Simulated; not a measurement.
CuGeH2NO

```xyz
6

Cu   -0.4300   -2.2359    0.3291
Ge    0.5734   -0.5791    1.7082
N    -1.5054   -2.2890   -1.0926
O     0.7024   -2.2806    1.8234
H    -1.1603   -1.9070   -1.9751
H    -2.4600   -1.9395   -0.9903
```

Geometry: r2SCAN-D4/def2-SVP.

Method: isolated molecule in a Gaussian basis; Kohn-Sham density functional theory, functional PBE0.

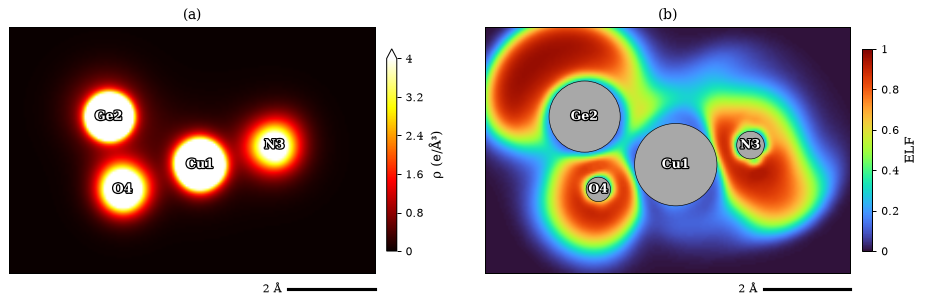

Figure 1. (a) total electron density; (b) electron localisation function on the plane of atoms Cu1, O4 and Ge2. Grey discs cover the atomic cores in the ELF map.

**What does the map show?**

- The section cuts through Cu, Ge, N and O sites.
- Ge–O (1.71 Å): the density is about 1.2 e/Å³ at the midpoint; the ELF peaks at about 0.80 in the valence shell of O, 0.6 Å from its nucleus, and is about 0.25 at the midpoint.
- Cu–N (1.78 Å): ρ is about 0.99 e/Å³ halfway; the ELF peaks at about 0.90 in the valence shell of N, 0.6 Å from its nucleus, and is about 0.30 at the midpoint.
- Cu–O (1.88 Å): the density is about 0.72 e/Å³ at the midpoint; the ELF peaks at about 0.85 in the valence shell of O, 0.6 Å from its nucleus, and is about 0.20 at the midpoint.
- Cu–Ge (2.38 Å): ρ at the midpoint is about 0.41 e/Å³; the ELF is about 0.30 at the midpoint.

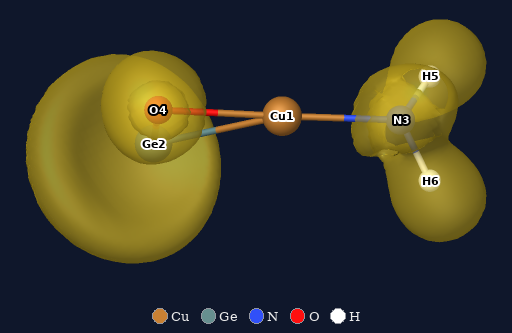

Figure 2. Isosurface of the ELF at 0.75 (yellow), seen from one side. Only the valence region is drawn (cores and ρ < 0.01 e/Å³ removed).

**What do the ELF domains correspond to?**

At this value the surface marks out one lobe on Ge, pointing away from the bonds (lone pairs), one region wrapped around O (its valence shell) and one joined region spread over several atoms (H, N), in which their bonds and any lone pairs are merged.

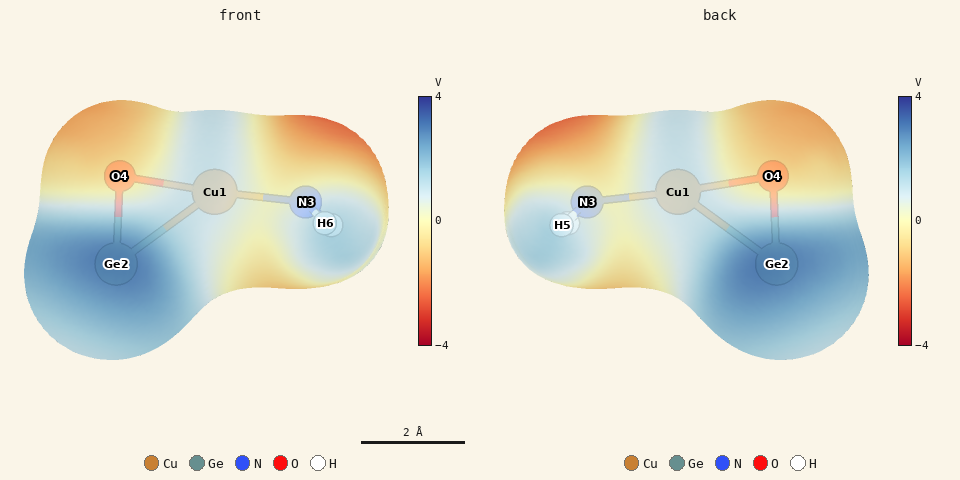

Figure 3. The molecular electrostatic potential painted on the density surface at 0.004 e/bohr³, seen from the front and from behind; the colour scale runs from red (negative) to blue (positive).

**Describe the electrostatic potential map.**

The most negative region (about −2.3 V) lies over N3, the most positive (about +3.1 V) over Ge2. N3 is a likely acceptor of a hydrogen bond.

**How polar is the molecule by this calculation?**

Its dipole moment is 3.64 D.

Time and hardware: the run behind this (6 atoms in its input) took 7.2 s of wall time on 2 threads of Arm Neoverse V2. Command: `dft run input.yaml --threads 2 --pin off --max-ram 4350MiB --events-out events.jsonl --progress --plain --runs-dir runs`. The host was shared, and the program was a development build.
